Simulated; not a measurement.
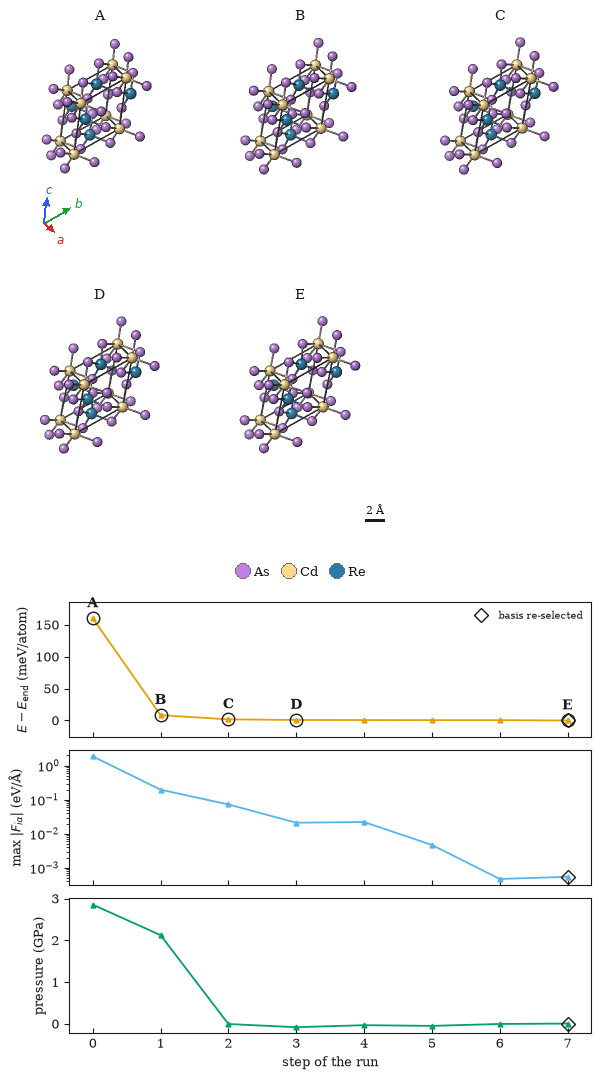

Frames of a relaxation of crystalline CdRe₂As₄ (a generated structure, set up in I-4), marked on the history of the run. The picture is a ball-and-stick view of the cell of the calculation, seen slightly off an axis.

Theory: DFT, PAW plane waves, r2SCAN. Set-up: plane-wave cutoff 500 eV; k-point mesh 4 × 4 × 4; occupations gaussian; smearing width 0.1025 eV; no spin polarisation; cell and atoms relaxed; at most 40 steps.

### What happens along the run?

The largest moves relative to the cell, 0.22 Å, are those of As atoms. Re and Cd stay in place. The drawn cell changes as follows: a = b 5.519 → 5.868 Å (+6.3 %), c 6.830 → 6.782 Å (−0.7 %), α 66.2° → 64.4°, β 66.2° → 64.4°; the volume changes by +8.2 %. Some distances before and after: As–Cd 2.402 → 2.666 Å, As–Re 2.402 → 2.358 Å. Among the angles between lasting bonds that change: As–Cd–As 108.6° → 116.3°, As–Re–As 108.6° → 114.6°, Cd–As–Re 109.9° → 104.4°. The space group stays I-4 (No. 82). The energy falls by 160 meV per atom in 6 accepted moves (7 points after the start). Largest force component: 1.9 eV/Å at the start, 0.00055 eV/Å at the end. The pressure goes from 2.86 to 0.01 GPa. At 1 point the geometry stayed and the basis and grid were re-selected for the new cell (energy shift of 0.5 meV per atom at most each time). From step 0 to 1: As atoms move most (0.20 Å), volume +2.6 %, energy −152 meV per atom. From step 1 to 2: As atoms move most (0.02 Å), volume +3.0 %, energy −6.6 meV per atom. From step 2 to 3: As atoms move most (0.02 Å), volume +0.8 %, energy −0.9 meV per atom. From step 3 to 7: As atoms move most (0.05 Å), volume +1.6 %, energy −0.8 meV per atom.

```csv
step,"E − E(0), meV/atom","largest force component, eV/Å","pressure, GPa","volume, Å³/atom",note
0,0.00,1.8828,2.86,24.391,
1,-151.77,0.1978,2.12,25.022,
2,-158.37,0.0730,0.00,25.775,
3,-159.30,0.0212,-0.08,25.976,
4,-159.45,0.0223,-0.03,26.085,
5,-159.57,0.0047,-0.05,26.449,
6,-159.59,0.0005,0.00,26.384,
7,-160.13,0.0005,0.01,26.384,"same geometry, new basis"
```

The run behind this (7 atoms in its input) took 4.7 min of wall time on one thread of Intel Xeon Platinum 8488C (Sapphire Rapids), with a peak memory of 0.95 GiB. Command: `dft run input.yaml --threads 1 --pin off --max-ram 2560MiB --backend cpu --events-out ev --progress --plain --runs-dir out`. The host was shared, so the time is rough. The program was a development build.
